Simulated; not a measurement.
**Run report: CmCl3, geometry relaxation (part 1 of 2)**

System: CmCl3 (8 atoms in the cell).
Method: DFT LDA+U, scalar-relativistic, plane waves, PAW, Ueff = 4 eV on Cm f, spin-polarised.

Figures and captions count atoms from 1; the log counts them from 0 in places.

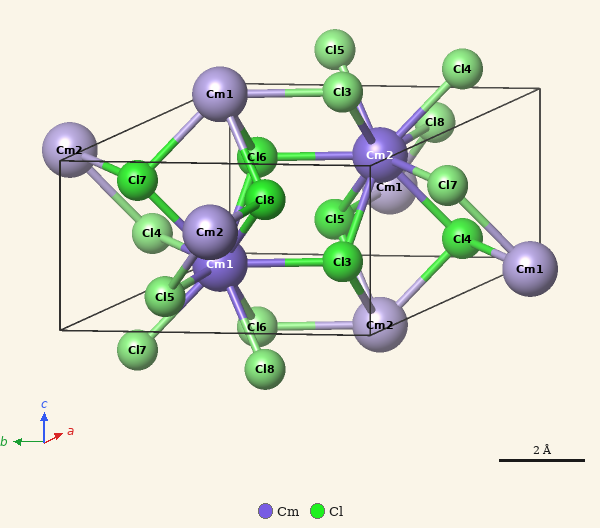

**Figure 1.** The starting structure (ball-and-stick view of the cell of the calculation, seen at an oblique angle; neighbours outside the cell are drawn fainter; atoms are numbered from 1 in the order of the input). Near neighbours in the crystal (not all of them lie inside the picture): Cm has 9 Cl at 2.87 to 2.91 Å; Cl has 3 Cm at 2.87 to 2.91 Å.

The input
```yaml
crystal:
  lattice:
    - [7.3553430685, -1.0e-10, 0.0]
    - [-3.6776715342, 6.369913951, 0.0]
    - [0.0, 0.0, 4.2065953184]
  atoms:
    - { symbol: Cm, position: [0.3333333333, 0.6666666667, 0.25], spin: 7.48 }
    - { symbol: Cm, position: [0.6666666667, 0.3333333333, 0.75], spin: 7.48 }
    - { symbol: Cl, position: [0.3856647214, 0.3001651911, 0.25] }
    - { symbol: Cl, position: [0.6998348089, 0.0854995303, 0.25] }
    - { symbol: Cl, position: [0.9145004697, 0.6143352786, 0.25] }
    - { symbol: Cl, position: [0.6143352786, 0.6998348089, 0.75] }
    - { symbol: Cl, position: [0.3001651911, 0.9145004697, 0.75] }
    - { symbol: Cl, position: [0.0854995303, 0.3856647214, 0.75] }
basis:
  ecutwfc: 420
  ecutrho_ratio: 4
kpoints:
  mp_grid: { grid: [4, 4, 6] }
hamiltonian:
  xc: lda
  hubbard: { sites: [{ species: Cm, l: f, u_eff: 4.0 }] }
scf:
  occupations: { method: gaussian, width: 0.05 }
  lower_state_search: "off"
output:
  forces: true
  stress: true
  eigenvalues: true
  populations: true
magnetization:
  spin_polarized: true
relax:
  f_tol: 0.02
  max_steps: 40
  cell: { stress_tol: 0.2, fix: [volume] }
checkpoint:
  read: start.run
  write: ck
  compress: false
  write_wavefunctions: false
  write_every: 100000
```

Command:
```bash
dft run input.yaml --threads 8 --pin off --max-ram 12288MiB --backend cpu --events-out ev --progress --plain --runs-dir out
```

Log
```
Warning: checkpoint.read: basis.xc_grid differs: saved 2, current 1 (points along each axis for each point of the dense box; where the key is left out runs that use forces, runs that use the stress, dielectric runs by a finite field, finite-displacement phonons, runs of phonons.displacement_patterns under a GGA or a meta-GGA, phonons by method: dfpt, dielectric runs by the response, runs on support functions, runs on PAW files under a meta-GGA or a hybrid on one, runs at kind: all_electron or under a hybrid on a GGA, runs under a text's formulas of a gradient, and runs on PAW files that evaluate rPW86 or Becke's exchange or LYP's correlation can take a finer level, which can go by the root key accuracy; a number is taken as typed: the saved number, typed, holds this deck to the state's level, where the deck is accepted there); the SCF iterates at this deck's level from the saved density; a trajectory continued from that state goes on on another energy surface; basis.xc_grid: 2, typed and accepted, keeps it on the saved one
Warning: checkpoint.read: hamiltonian.xc differs: saved pbe, current lda; the SCF iterates under this deck's functional from the saved state
Cm: projections on atomic orbitals take those of the free atom [Xe 4f14 5d10] 5f7 6s2 6p6 6d1 7s2, of charge +0.00 (hamiltonian.pseudopotentials.projection_atoms); the dataset's partial waves leave at most 1.5e-4 of an orbital's norm unspanned inside its sphere
Cl: projections on atomic orbitals take those of the free atom [Ne] 3s2 3p5, of charge +0.00 (hamiltonian.pseudopotentials.projection_atoms); the dataset's partial waves leave at most 2.1e-7 of an orbital's norm unspanned inside its sphere
Engine: dft, aarch64-unknown-linux-gnu
Pseudopotentials: kind: paw
Pseudopotential: Cm, paw, valence charge 18, recommended cutoff 420 eV (normal), Cm.paw
Pseudopotential: Cl, paw, valence charge 7, recommended cutoff 420 eV (normal), Cl.paw
Functional definition: SPW92
  exchange = slater_x
  correlation = pw_c
Crystal: 8 atoms, lattice volume = 197.091 Å³
Basis set: ecut = 420 eV, 3855 PW (Γ)
Bands: 56, of which v1, the nominal top of the filled ones, is band 39 counted from 1 (38 counted from 0)
Symmetry: 12 space group operations
Space group: P63/m (ITA 176), of the structure as read, at distance tolerance 5.8e-5 Å
Magnetic group: BNS 176.143 (UNI 1373), of the structure as read, at distance tolerance 5.8e-5 Å
k-points: 16 of 96
Non-local potential: Cm, projectors of the file, l = 0: 3, l = 1: 2, l = 2: 2, l = 3: 3
Non-local potential: Cl, projectors of the file, l = 0: 2, l = 1: 2, l = 2: 2
PAW form: soft (Blöchl's): semilocal exchange-correlation on the pseudo side does not see the compensation charge
PAW frozen core: Cm, regenerated for the run's functional, and the local potential with it (the file was generated under x = pbe(κ = 0.804, μ = 0.2195149727645171), c = pbe(β = 0.06672455060314922))
PAW frozen core: Cl, regenerated for the run's functional, and the local potential with it (the file was generated under x = pbe(κ = 0.804, μ = 0.2195149727645171), c = pbe(β = 0.06672455060314922))
PAW one-centre angular grid: Cm, 590 points (default); XC on 64 Gauss nodes
PAW one-centre angular grid: Cl, 110 points (default); XC on 64 Gauss nodes
Initial density: read from a saved state, or passed on in memory by an earlier SCF of this step, an earlier step, the calling program or the single point that the run made first
Starting moments: Σ|m| = 14.96 μB on 2 of 8 sites; this step starts from the density that it was given
Initial wavefunctions: pseudopotential atomic-orbital guess
Functional: x = slater, c = lda
iter 1 solved again at ethr=1.41e-4 eV; its pass at ethr=3.10e-3 eV (dr2=1.10e-1 eV) is discarded
SCF iter   1: F=—  HF=-37844.511177 eV  |F-HF|=—  |Δ(HF+E_count)|=         —  Δρ=3.69e-3 (↑3.69e-3 ↓3.57e-3)  dr2=1.14e-1  dr2_m=2.50e-3  M=14.000 μB ∫|m|=14.238 μB  β_m=0.30  ethr=1.41e-4  ⟨swp⟩=1.2  Hψ=9120  notcnv=0
preconditioner: auto → Resta (q_TF=auto, 2.338 Å⁻¹)  ε∞=4.6  [insulator: Δε(μ)=3.935 eV  Ē_g=12.024 eV  σ=0.050 eV  W_gap=1.00  n_scr=44 (ndim 8)  ℏωp=22.8 eV  f_vac=0.092  D(μ)=0.00/eV (n_scr^D=0)  ε∞_Penn≈4.6]
spin=Collinear: Resta preconditioning applied to the charge; magnetization (m = ρ↑ − ρ↓) channel mixes plain (no charge-response kernel on spin).
SCF iter   2: F=—  HF=-37844.490063 eV  |F-HF|=—  |Δ(HF+E_count)|=   2.11e-2  Δρ=2.52e-3 (↑2.52e-3 ↓2.40e-3)  dr2=4.49e-2  dr2_m=1.18e-3  M=14.000 μB ∫|m|=14.234 μB  β_m=0.56  ethr=1.41e-4  ⟨swp⟩=1.0  Hψ=1792  notcnv=0
SCF iter   3: F=—  HF=-37844.477220 eV  |F-HF|=—  |Δ(HF+E_count)|=   1.28e-2  Δρ=5.00e-4 (↑4.76e-4 ↓5.00e-4)  dr2=1.19e-3  dr2_m=3.20e-6  M=14.000 μB ∫|m|=14.229 μB  β_m=0.68  ethr=5.76e-5  ⟨swp⟩=2.1  Hψ=2712  notcnv=0
SCF iter   4: F=—  HF=-37844.477061 eV  |F-HF|=—  |Δ(HF+E_count)|=   1.59e-4  Δρ=1.04e-4 (↑9.97e-5 ↓1.04e-4)  dr2=9.28e-5  dr2_m=1.44e-7  M=14.000 μB ∫|m|=14.228 μB  β_m=0.70  ethr=1.52e-6  ⟨swp⟩=2.1  Hψ=2639  notcnv=0
SCF iter   5: F=—  HF=-37844.476993 eV  |F-HF|=—  |Δ(HF+E_count)|=   6.77e-5  Δρ=4.28e-5 (↑4.28e-5 ↓3.18e-5)  dr2=1.37e-5  dr2_m=4.03e-7  M=14.000 μB ∫|m|=14.227 μB  β_m=0.85  ethr=1.19e-7  ⟨swp⟩=2.2  Hψ=2763  notcnv=0
SCF iter   6: F=—  HF=-37844.476999 eV  |F-HF|=—  |Δ(HF+E_count)|=   5.78e-6  Δρ=9.93e-6 (↑9.93e-6 ↓7.17e-6)  dr2=1.25e-6  dr2_m=2.63e-8  M=14.000 μB ∫|m|=14.227 μB  β_m=0.93  ethr=1.75e-8  ⟨swp⟩=2.6  Hψ=2902  notcnv=0
SCF iter   7: F=—  HF=-37844.476999 eV  |F-HF|=—  |Δ(HF+E_count)|=   3.91e-7  Δρ=3.19e-6 (↑3.19e-6 ↓2.92e-6)  dr2=1.65e-7  dr2_m=9.68e-10  M=14.000 μB ∫|m|=14.227 μB  β_m=0.96  ethr=1.61e-9  ⟨swp⟩=2.0  Hψ=2432  notcnv=0
SCF iter   8: F=-37844.476999 eV  HF=-37844.476999 eV  |F-HF|=6.86e-9  |Δ(HF+E_count)|=   9.28e-8  Δρ=8.98e-7 (↑8.98e-7 ↓8.86e-7)  dr2=1.53e-8  dr2_m=2.81e-11  M=14.000 μB ∫|m|=14.227 μB  ethr=1.28e-10  ⟨swp⟩=4.5  Hψ=5023  notcnv=0
SCF 1 converged in 8 iterations: F = -37844.476999 eV  dr2 = 1.53e-8
  greatest PAW one-centre occupation: 0.994 electrons in one spin orbital (limit 2), on the Cm atom at site 1 (counted from 0), in its partial waves of l = 0
relax step   1: F+E_penalty+E_count = -37844.47699913 eV  Δ(F+E_penalty+E_count) = +0.000e0 eV  max|allowed force component| = 2.744e-1 eV/Å  Δτ_max = 0.0000 Å  P = -3.691 GPa  Ω = 197.091 Å³  fix = [volume]  reactions: volume -3.691 GPa  (8 SCF iters, dr2 threshold 1.00e-7 eV, accepted)
Basis set: ecut = 420 eV, 3901 PW (Γ)
Initial density: handed on by an earlier stage of this run
Initial wavefunctions: those handed on with the density
iter 1 solved again at ethr=5.87e-5 eV; its pass at ethr=3.10e-3 eV (dr2=4.58e-2 eV) is discarded
SCF iter   1: F=—  HF=-37844.518023 eV  |F-HF|=—  |Δ(HF+E_count)|=         —  Δρ=2.49e-3 (↑2.49e-3 ↓2.26e-3)  dr2=4.47e-2  dr2_m=1.65e-3  M=14.000 μB ∫|m|=14.210 μB  β_m=0.30  ethr=5.87e-5  ⟨swp⟩=1.8  Hψ=7826  notcnv=0
preconditioner: auto → Resta (q_TF=auto, 2.338 Å⁻¹)  ε∞=4.5  [insulator: Δε(μ)=4.112 eV  Ē_g=12.209 eV  σ=0.050 eV  W_gap=1.00  n_scr=44 (ndim 8)  ℏωp=22.8 eV  f_vac=0.109  D(μ)=0.00/eV (n_scr^D=0)  ε∞_Penn≈4.5]
spin=Collinear: Resta preconditioning applied to the charge; magnetization (m = ρ↑ − ρ↓) channel mixes plain (no charge-response kernel on spin).
SCF iter   2: F=—  HF=-37844.510371 eV  |F-HF|=—  |Δ(HF+E_count)|=   7.65e-3  Δρ=1.73e-3 (↑1.73e-3 ↓1.55e-3)  dr2=1.99e-2  dr2_m=8.66e-4  M=14.000 μB ∫|m|=14.209 μB  β_m=0.59  ethr=5.73e-5  ⟨swp⟩=1.0  Hψ=1792  notcnv=0
SCF iter   3: F=—  HF=-37844.504098 eV  |F-HF|=—  |Δ(HF+E_count)|=   6.27e-3  Δρ=2.73e-4 (↑2.55e-4 ↓2.73e-4)  dr2=8.24e-4  dr2_m=1.35e-5  M=14.000 μB ∫|m|=14.208 μB  β_m=0.72  ethr=2.55e-5  ⟨swp⟩=2.0  Hψ=2592  notcnv=0
SCF iter   4: F=—  HF=-37844.503881 eV  |F-HF|=—  |Δ(HF+E_count)|=   2.17e-4  Δρ=8.72e-5 (↑8.72e-5 ↓8.39e-5)  dr2=1.17e-4  dr2_m=3.88e-7  M=14.000 μB ∫|m|=14.207 μB  β_m=0.77  ethr=1.06e-6  ⟨swp⟩=2.0  Hψ=2699  notcnv=0
SCF iter   5: F=—  HF=-37844.503800 eV  |F-HF|=—  |Δ(HF+E_count)|=   8.07e-5  Δρ=4.33e-5 (↑4.33e-5 ↓3.60e-5)  dr2=2.09e-5  dr2_m=3.39e-7  M=14.000 μB ∫|m|=14.207 μB  β_m=0.89  ethr=1.50e-7  ⟨swp⟩=2.6  Hψ=3093  notcnv=0
SCF iter   6: F=—  HF=-37844.503811 eV  |F-HF|=—  |Δ(HF+E_count)|=   1.08e-5  Δρ=1.80e-5 (↑1.80e-5 ↓1.33e-5)  dr2=2.98e-6  dr2_m=7.63e-8  M=14.000 μB ∫|m|=14.207 μB  β_m=0.87  ethr=2.68e-8  ⟨swp⟩=2.4  Hψ=2793  notcnv=0
SCF iter   7: F=-37844.503812 eV  HF=-37844.503812 eV  |F-HF|=3.98e-7  |Δ(HF+E_count)|=   1.07e-6  Δρ=5.33e-6 (↑5.33e-6 ↓4.92e-6)  dr2=3.21e-7  dr2_m=1.98e-9  M=14.000 μB ∫|m|=14.207 μB  ethr=1.03e-9  ⟨swp⟩=5.9  Hψ=6763  notcnv=0
SCF 2 converged in 7 iterations: F = -37844.503812 eV  dr2 = 3.21e-7
relax step   2: F+E_penalty+E_count = -37844.50381244 eV  Δ(F+E_penalty+E_count) = -2.681e-2 eV  max|allowed force component| = 2.072e-1 eV/Å  Δτ_max = 0.0966 Å  P = -1.411 GPa  Ω = 197.091 Å³  fix = [volume]  reactions: volume -1.411 GPa  (7 SCF iters, dr2 threshold 8.00e-7 eV, accepted)
iter 1 solved again at ethr=1.12e-5 eV; its pass at ethr=3.10e-3 eV (dr2=8.72e-3 eV) is discarded
SCF iter   1: F=—  HF=-37844.532143 eV  |F-HF|=—  |Δ(HF+E_count)|=         —  Δρ=9.98e-4 (↑9.98e-4 ↓8.86e-4)  dr2=8.63e-3  dr2_m=5.16e-5  M=14.000 μB ∫|m|=14.213 μB  β_m=0.30  ethr=1.12e-5  ⟨swp⟩=2.5  Hψ=7214  notcnv=0
preconditioner: auto → Resta (q_TF=auto, 2.338 Å⁻¹)  ε∞=4.5  [insulator: Δε(μ)=4.087 eV  Ē_g=12.173 eV  σ=0.050 eV  W_gap=1.00  n_scr=44 (ndim 8)  ℏωp=22.8 eV  f_vac=0.099  D(μ)=0.00/eV (n_scr^D=0)  ε∞_Penn≈4.5]
spin=Collinear: Resta preconditioning applied to the charge; magnetization (m = ρ↑ − ρ↓) channel mixes plain (no charge-response kernel on spin).
SCF iter   2: F=—  HF=-37844.530678 eV  |F-HF|=—  |Δ(HF+E_count)|=   1.46e-3  Δρ=6.84e-4 (↑6.84e-4 ↓6.00e-4)  dr2=3.73e-3  dr2_m=2.93e-5  M=14.000 μB ∫|m|=14.214 μB  β_m=0.58  ethr=1.11e-5  ⟨swp⟩=1.1  Hψ=1864  notcnv=0
SCF iter   3: F=—  HF=-37844.529518 eV  |F-HF|=—  |Δ(HF+E_count)|=   1.16e-3  Δρ=1.13e-4 (↑1.13e-4 ↓1.10e-4)  dr2=1.36e-4  dr2_m=5.92e-7  M=14.000 μB ∫|m|=14.214 μB  β_m=0.76  ethr=4.78e-6  ⟨swp⟩=2.0  Hψ=2592  notcnv=0
SCF iter   4: F=—  HF=-37844.529408 eV  |F-HF|=—  |Δ(HF+E_count)|=   1.10e-4  Δρ=3.19e-5 (↑3.19e-5 ↓3.14e-5)  dr2=1.17e-5  dr2_m=8.25e-9  M=14.000 μB ∫|m|=14.215 μB  β_m=0.88  ethr=1.75e-7  ⟨swp⟩=2.0  Hψ=2583  notcnv=0
SCF iter   5: F=—  HF=-37844.529409 eV  |F-HF|=—  |Δ(HF+E_count)|=   8.74e-7  Δρ=1.67e-5 (↑1.67e-5 ↓1.09e-5)  dr2=2.54e-6  dr2_m=4.27e-8  M=14.000 μB ∫|m|=14.214 μB  β_m=0.83  ethr=1.50e-8  ⟨swp⟩=2.2  Hψ=2819  notcnv=0
SCF iter   6: F=-37844.529410 eV  HF=-37844.529410 eV  |F-HF|=8.32e-8  |Δ(HF+E_count)|=   2.86e-7  Δρ=5.12e-6 (↑5.12e-6 ↓4.48e-6)  dr2=4.80e-7  dr2_m=3.31e-9  M=14.000 μB ∫|m|=14.214 μB  ethr=1.03e-9  ⟨swp⟩=5.9  Hψ=6743  notcnv=0
SCF 3 converged in 6 iterations: F = -37844.529410 eV  dr2 = 4.80e-7
relax step   3: F+E_penalty+E_count = -37844.52940963 eV  Δ(F+E_penalty+E_count) = -2.560e-2 eV  max|allowed force component| = 1.454e-2 eV/Å  Δτ_max = 0.0408 Å  P = -2.377 GPa  Ω = 197.091 Å³  fix = [volume]  reactions: volume -2.377 GPa  (6 SCF iters, dr2 threshold 8.00e-7 eV, accepted)
iter 1 solved again at ethr=4.02e-7 eV; its pass at ethr=3.10e-3 eV (dr2=3.14e-4 eV) is discarded
SCF iter   1: F=—  HF=-37844.530813 eV  |F-HF|=—  |Δ(HF+E_count)|=         —  Δρ=3.32e-4 (↑3.08e-4 ↓3.32e-4)  dr2=3.25e-4  dr2_m=1.38e-4  M=14.000 μB ∫|m|=14.214 μB  β_m=0.30  ethr=4.02e-7  ⟨swp⟩=3.0  Hψ=8553  notcnv=0
preconditioner: auto → Resta (q_TF=auto, 2.338 Å⁻¹)  ε∞=4.5  [insulator: Δε(μ)=4.067 eV  Ē_g=12.173 eV  σ=0.050 eV  W_gap=1.00  n_scr=44 (ndim 8)  ℏωp=22.8 eV  f_vac=0.101  D(μ)=0.00/eV (n_scr^D=0)  ε∞_Penn≈4.5]
spin=Collinear: Resta preconditioning applied to the charge; magnetization (m = ρ↑ − ρ↓) channel mixes plain (no charge-response kernel on spin).
SCF iter   2: F=—  HF=-37844.530791 eV  |F-HF|=—  |Δ(HF+E_count)|=   2.18e-5  Δρ=2.39e-4 (↑2.19e-4 ↓2.39e-4)  dr2=1.56e-4  dr2_m=7.20e-5  M=14.000 μB ∫|m|=14.214 μB  β_m=0.65  ethr=4.02e-7  ⟨swp⟩=1.0  Hψ=1792  notcnv=0
SCF iter   3: F=—  HF=-37844.530788 eV  |F-HF|=—  |Δ(HF+E_count)|=   2.88e-6  Δρ=2.28e-5 (↑1.99e-5 ↓2.28e-5)  dr2=2.05e-6  dr2_m=2.52e-7  M=14.000 μB ∫|m|=14.214 μB  β_m=0.82  ethr=1.99e-7  ⟨swp⟩=2.0  Hψ=2984  notcnv=0
SCF iter   4: F=—  HF=-37844.530705 eV  |F-HF|=—  |Δ(HF+E_count)|=   8.34e-5  Δρ=7.16e-6 (↑7.16e-6 ↓5.38e-6)  dr2=3.61e-7  dr2_m=1.27e-8  M=14.000 μB ∫|m|=14.214 μB  β_m=0.73  ethr=2.63e-9  ⟨swp⟩=2.0  Hψ=2894  notcnv=0
SCF iter   5: F=-37844.530705 eV  HF=-37844.530705 eV  |F-HF|=1.21e-9  |Δ(HF+E_count)|=   9.94e-8  Δρ=1.86e-6 (↑1.86e-6 ↓1.80e-6)  dr2=5.05e-8  dr2_m=5.33e-10  M=14.000 μB ∫|m|=14.214 μB  ethr=1.72e-10  ⟨swp⟩=5.0  Hψ=6511  notcnv=0
SCF 4 converged in 5 iterations: F = -37844.530705 eV  dr2 = 5.05e-8
relax step   4: F+E_penalty+E_count = -37844.53070456 eV  Δ(F+E_penalty+E_count) = -1.295e-3 eV  max|allowed force component| = 1.398e-2 eV/Å  Δτ_max = 0.0016 Å  P = -2.353 GPa  Ω = 197.091 Å³  energy of the carried Pulay correction = +3.077e-17 eV  fix = [volume]  reactions: volume -2.353 GPa  (5 SCF iters, dr2 threshold 1.34e-7 eV, accepted)
iter 1 solved again at ethr=1.63e-6 eV; its pass at ethr=3.10e-3 eV (dr2=1.27e-3 eV) is discarded
SCF iter   1: F=—  HF=-37844.531937 eV  |F-HF|=—  |Δ(HF+E_count)|=         —  Δρ=6.23e-4 (↑5.77e-4 ↓6.23e-4)  dr2=1.19e-3  dr2_m=4.63e-4  M=14.000 μB ∫|m|=14.212 μB  β_m=0.30  ethr=1.63e-6  ⟨swp⟩=2.0  Hψ=9114  notcnv=0
preconditioner: auto → Resta (q_TF=auto, 2.338 Å⁻¹)  ε∞=4.5  [insulator: Δε(μ)=4.024 eV  Ē_g=12.179 eV  σ=0.050 eV  W_gap=1.00  n_scr=44 (ndim 8)  ℏωp=22.8 eV  f_vac=0.101  D(μ)=0.00/eV (n_scr^D=0)  ε∞_Penn≈4.5]
spin=Collinear: Resta preconditioning applied to the charge; magnetization (m = ρ↑ − ρ↓) channel mixes plain (no charge-response kernel on spin).
SCF iter   2: F=—  HF=-37844.531837 eV  |F-HF|=—  |Δ(HF+E_count)|=   9.96e-5  Δρ=4.51e-4 (↑4.11e-4 ↓4.51e-4)  dr2=5.95e-4  dr2_m=2.41e-4  M=14.000 μB ∫|m|=14.212 μB  β_m=0.65  ethr=1.53e-6  ⟨swp⟩=1.0  Hψ=1792  notcnv=0
SCF iter   3: F=—  HF=-37844.531804 eV  |F-HF|=—  |Δ(HF+E_count)|=   3.31e-5  Δρ=4.56e-5 (↑4.17e-5 ↓4.56e-5)  dr2=1.12e-5  dr2_m=6.30e-7  M=14.000 μB ∫|m|=14.212 μB  β_m=0.82  ethr=7.63e-7  ⟨swp⟩=2.2  Hψ=2996  notcnv=0
SCF iter   4: F=—  HF=-37844.531811 eV  |F-HF|=—  |Δ(HF+E_count)|=   6.62e-6  Δρ=1.60e-5 (↑1.60e-5 ↓1.40e-5)  dr2=1.95e-6  dr2_m=6.03e-8  M=14.000 μB ∫|m|=14.212 μB  β_m=0.74  ethr=1.43e-8  ⟨swp⟩=2.0  Hψ=2788  notcnv=0
SCF iter   5: F=—  HF=-37844.531727 eV  |F-HF|=—  |Δ(HF+E_count)|=   8.41e-5  Δρ=3.99e-6 (↑3.95e-6 ↓3.99e-6)  dr2=1.67e-7  dr2_m=1.54e-9  M=14.000 μB ∫|m|=14.212 μB  β_m=0.80  ethr=2.49e-9  ⟨swp⟩=2.2  Hψ=2935  notcnv=0
SCF iter   6: F=—  HF=-37844.531726 eV  |F-HF|=—  |Δ(HF+E_count)|=   3.75e-8  Δρ=1.25e-6 (↑1.25e-6 ↓1.09e-6)  dr2=9.25e-9  dr2_m=5.72e-10  M=14.000 μB ∫|m|=14.212 μB  β_m=0.86  ethr=2.15e-10  ⟨swp⟩=2.0  Hψ=2604  notcnv=0
SCF iter   7: F=-37844.531726 eV  HF=-37844.531726 eV  |F-HF|=6.48e-10  |Δ(HF+E_count)|=   2.93e-9  Δρ=2.12e-7 (↑1.94e-7 ↓2.12e-7)  dr2=6.74e-10  dr2_m=5.53e-12  M=14.000 μB ∫|m|=14.212 μB  ethr=1.64e-12  ⟨swp⟩=4.0  Hψ=5603  notcnv=0
SCF 5 converged in 7 iterations: F = -37844.531726 eV  dr2 = 6.74e-10
relax step   5: F+E_penalty+E_count = -37844.53172647 eV  Δ(F+E_penalty+E_count) = -1.022e-3 eV  max|allowed force component| = 2.922e-3 eV/Å  Δτ_max = 0.0055 Å  P = -2.254 GPa  Ω = 197.091 Å³  fix = [volume]  reactions: volume -2.254 GPa  (7 SCF iters, accepted)
Initial wavefunctions: pseudopotential atomic-orbital guess (no wavefunctions were taken with the density)
iter 1 solved again at ethr=2.71e-8 eV; its pass at ethr=3.10e-3 eV (dr2=2.11e-5 eV) is discarded
SCF iter   1: F=—  HF=-37844.531951 eV  |F-HF|=—  |Δ(HF+E_count)|=         —  Δρ=1.99e-5 (↑1.99e-5 ↓1.41e-5)  dr2=7.99e-8  dr2_m=3.36e-7  M=14.000 μB ∫|m|=14.212 μB  β_m=0.30  ethr=2.71e-8  ⟨swp⟩=4.4  Hψ=13547  notcnv=0
preconditioner: auto → Resta (q_TF=auto, 2.338 Å⁻¹)  ε∞=4.5  [insulator: Δε(μ)=4.027 eV  Ē_g=12.180 eV  σ=0.050 eV  W_gap=1.00  n_scr=44 (ndim 8)  ℏωp=22.8 eV  f_vac=0.101  D(μ)=0.00/eV (n_scr^D=0)  ε∞_Penn≈4.5]
spin=Collinear: Resta preconditioning applied to the charge; magnetization (m = ρ↑ − ρ↓) channel mixes plain (no charge-response kernel on spin).
SCF iter   2: F=—  HF=-37844.531745 eV  |F-HF|=—  |Δ(HF+E_count)|=   2.06e-4  Δρ=1.42e-5 (↑1.42e-5 ↓1.01e-5)  dr2=4.03e-8  dr2_m=1.74e-7  M=14.000 μB ∫|m|=14.212 μB  β_m=0.65  ethr=1.02e-10  ⟨swp⟩=2.0  Hψ=2426  notcnv=0
SCF iter   3: F=-37844.531746 eV  HF=-37844.531746 eV  |F-HF|=6.26e-10  |Δ(HF+E_count)|=   2.30e-7  Δρ=5.07e-7 (↑5.07e-7 ↓4.67e-7)  dr2=6.62e-10  dr2_m=2.29e-10  M=14.000 μB ∫|m|=14.212 μB  ethr=1.64e-12  ⟨swp⟩=5.7  Hψ=7683  notcnv=0
SCF 6 converged in 3 iterations: F = -37844.531746 eV  dr2 = 6.62e-10
relax step   6: F+E_penalty+E_count = -37844.53174564 eV  Δ(F+E_penalty+E_count) = -1.916e-5 eV  max|allowed force component| = 2.922e-3 eV/Å  Δτ_max = 0.0000 Å  P = -2.254 GPa  Ω = 197.091 Å³  fix = [volume]  reactions: volume -2.254 GPa  stress off target by 3.29e-3 GPa on what of the cell is left free  SCF on the basis re-selected at this cell (its energy is not comparable with the rows above)  (3 SCF iters)
```

Cost: the LDA+U fixed-volume relaxation behind this (8 atoms in its input) needed 21 s on 8 threads of Arm Neoverse V1, with a peak memory of 1 GiB. The host was shared with other jobs. The program was a development build.
